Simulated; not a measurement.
Run report: AlGaN₂, single-point calculation

The run: single-point calculation of AlGaN₂ (R3m, 4 atoms in the cell). Method and program: DFT, PBEsol, plane waves, PAW.

The structure was built on a prototype by a generator; it need not be a known phase. The geometry comes from this level: r2SCAN.

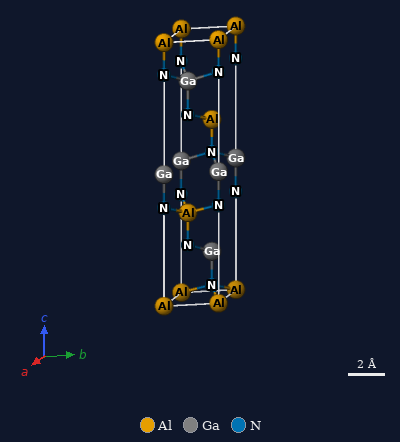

The input geometry (ball-and-stick view of the cell 3 times as large as that of the calculation, set on its symmetry axes, seen slightly off an axis).

### Input file
```yaml
crystal:
  lattice:
    - [1.5677238935, 0.9051258119, 5.1201613484]
    - [-1.5677238935, 0.9051258119, 5.1201613484]
    - [0.0, -1.8102516238, 5.1201613484]
  atoms:
    - { symbol: Al, position: [1.0002576467, 0.0002576467, 0.0002576467] }
    - { symbol: Ga, position: [0.4997971947, 0.4997971947, 0.4997971947] }
    - { symbol: "N", position: [0.37234282, 0.37234282, 0.37234282] }
    - { symbol: "N", position: [0.8776023386, 0.8776023386, 0.8776023386] }
kpoints:
  mp_grid: { grid: [6, 6, 6] }
hamiltonian:
  xc: pbesol
scf:
  occupations: { method: fixed }
  n_extra_bands: 5
  max_iter: 63
output:
  forces: true
  stress: true
  eigenvalues: true
total_charge: -0.05
```

Machine: 4 CPU threads, shared host.

Launched with:
```bash
dft run input.yaml --threads 4 --pin off --max-ram 3686MiB --backend cpu --events-out ev --progress --plain --runs-dir out
```

### What the program printed
```
Error: inconsistent input (total_charge, scf.occupations.method): -0.05 gives a fractional electron count (26.050) which fixed/explicit occupations and the σ = 0 step fill (a smearing width below the step floor) cannot realise — use a smearing method with a finite width, such as fermi_dirac, or give a charge that leaves a whole count
```

### What the run reported

| quantity | value |
| --- | --- |
| outcome | refused by the program |
| space group (tolerance 0.01 Å) | R3m (160) |

### What went wrong

Some settings of this run were drawn to be unusual or wrong. The program refused the input: “inconsistent input (total_charge, scf.occupations.method): -0.05 gives a fractional electron count (26.050) which fixed/explicit occupations and the σ = 0 step fill (a smearing width below the step floor) cannot realise — use a smearing method with a finite width, such as fermi_dirac, or give a charge that leaves a whole count”

Cost: the run behind this (4 atoms in its input) lasted 0.15 s of wall time on 4 threads (processor not recorded). The program was a development build.
